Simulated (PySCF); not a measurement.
## Run report: C$_{2}$H$_{3}$B$_{2}$F$_{2}$N, excited-state calculation

The run: excited-state calculation of C$_{2}$H$_{3}$B$_{2}$F$_{2}$N, SMILES NBC#CB(F)F. Method and program: TDDFT PBE0/def2-SVPD, vertical, gas phase, core orbitals frozen in the response (PySCF 2.14.0).

The geometry comes from this level: GFN2-xTB.

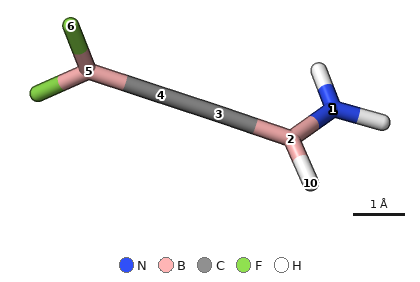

Figure 1. The input geometry (stick view, seen at a tilt; atoms are numbered from 1 in the order of the input).

Results in brief:

```csv
quantity,value
outcome,converged
total energy,−381.601083 hartree
HOMO,−8.42 eV
LUMO,−1.45 eV
dipole moment,3.84 D
mean polarisability,60.80 a.u.
lowest singlet excitation,5.20 eV
hardware,"1 CPU thread, shared host"
wall time,25 s
peak memory,0.71 GiB
```

Input file:
```
{"job": {"kind": "uv", "xc": "PBE0", "basis": "def2-SVPD", "nstates": 6, "ntriplets": 2}, "charge": 0, "multiplicity": 1}
N     -2.252035    -0.641873     0.169784
B     -1.444375    -0.045878    -0.776389
C      0.038440     0.134500    -0.486622
C      1.223920     0.292678    -0.278021
B      2.694751     0.502409    -0.021629
F      3.182164     1.627996     0.470757
F      3.606188    -0.424095    -0.262763
H     -3.239426    -0.789682     0.047348
H     -1.911887    -0.975642     1.056761
H     -1.888856     0.324241    -1.794596
```

The first line tells a small driver script what to run in PySCF; the rest is the geometry in Å.

Run as:
```bash
OMP_NUM_THREADS=1 python <driver script> task.json out
```

Log:
```
coarse grid: 9440 points
cycle   1  E = -381.4733275134  dE =  8.100e-01  |g| = 6.386e-01  |ddm| = 1.239e+01
cycle   2  E = -381.4214201362  dE =  5.191e-02  |g| = 8.663e-01  |ddm| = 1.958e+00
cycle   3  E = -381.5492279535  dE = -1.278e-01  |g| = 1.279e-01  |ddm| = 1.308e+00
cycle   4  E = -381.5525563433  dE = -3.328e-03  |g| = 5.925e-02  |ddm| = 2.470e-01
cycle   5  E = -381.5533764651  dE = -8.201e-04  |g| = 1.783e-02  |ddm| = 9.655e-02
cycle   6  E = -381.5534628010  dE = -8.634e-05  |g| = 3.192e-03  |ddm| = 3.577e-02
cycle   7  E = -381.5534652628  dE = -2.462e-06  |g| = 9.784e-04  |ddm| = 8.091e-03
final grid: 95152 points
cycle   8  E = -381.6010778681  dE = -4.363e-05  |g| = 4.675e-03  |ddm| = 1.197e-01
cycle   9  E = -381.6010758361  dE =  2.032e-06  |g| = 5.743e-03  |ddm| = 1.585e-02
cycle  10  E = -381.6010829347  dE = -7.099e-06  |g| = 7.903e-04  |ddm| = 6.565e-03
cycle  11  E = -381.6010830941  dE = -1.595e-07  |g| = 2.250e-04  |ddm| = 1.881e-03
cycle  12  E = -381.6010831020  dE = -7.838e-09  |g| = 1.433e-04  |ddm| = 5.157e-04
cycle  13  E = -381.6010831071  dE = -5.092e-09  |g| = 3.823e-05  |ddm| = 2.266e-04
cycle  14  E = -381.6010831075  dE = -3.968e-10  |g| = 6.663e-06  |ddm| = 8.358e-05
```

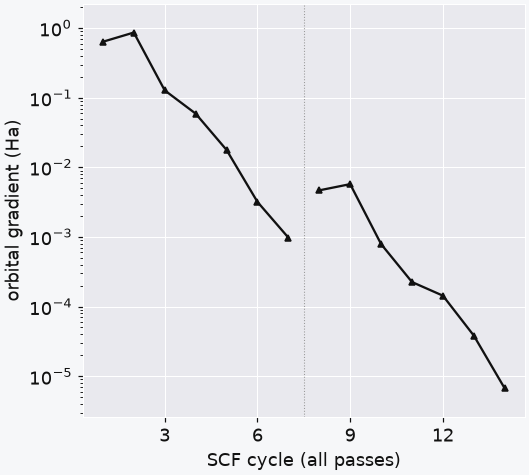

Figure 2. Convergence of the self-consistent field: orbital gradient against the SCF cycle. The dotted line marks the change from a coarse to the final integration grid. The first 7 cycles use a coarse grid, the final grid takes over at cycle 8, and the field converges after 14 cycles in all.

```
converged SCF energy = -381.6010831075

Static polarisability (au): isotropic 60.795, principal 42.935 47.243 92.208

Singlet excitations
state   eV       nm        f      main configurations
  1   5.2029    238.3   0.00050   H->L 0.69, H->L+1 0.15
  2   5.4686    226.7   0.00093   H-1->L+1 0.43, H-1->L 0.42, H->L+1 0.10
  3   5.6513    219.4   0.00392   H-1->L+1 0.35, H->L+1 0.35, H-1->L 0.16
  4   7.0256    176.5   0.26125   H-2->L 0.63, H->L 0.12
  5   7.1012    174.6   0.58829   H->L+1 0.30, H-2->L+1 0.29, H-1->L 0.16
  6   7.5251    164.8   0.00587   H-3->L+1 0.52, H-3->L 0.43

Triplet excitations (Tamm-Dancoff, eV): 4.3028 4.6231
```

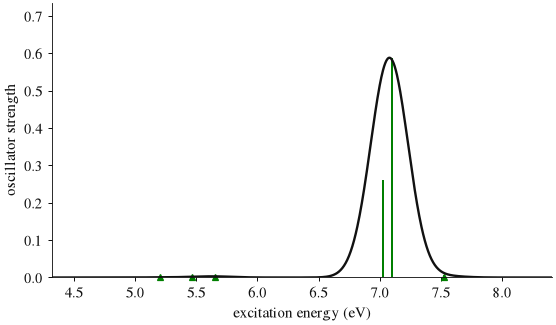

Figure 3. Computed excitations as sticks (degenerate states added up, dark ones marked on the axis), with a Gaussian envelope of 0.35 eV full width at half maximum, scaled to the tallest. Of the 6 states the lowest lies at 5.20 eV (f = 0.001); the strongest line is at 7.10 eV, or 175 nm (f = 0.588).

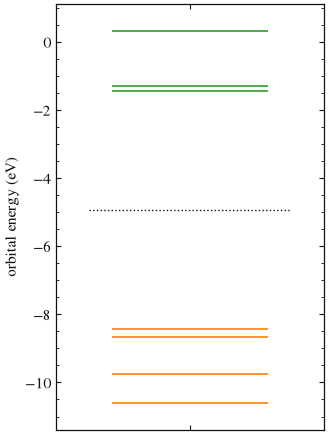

Figure 4. Orbital energies near the frontier; the dotted line parts filled from empty levels, and levels within 0.02 eV of each other stand side by side. Highest filled −8.42 eV, lowest empty −1.45 eV, 6.97 eV apart.

Hardware: one thread of Arm Neoverse N1. The machine was shared with other jobs.
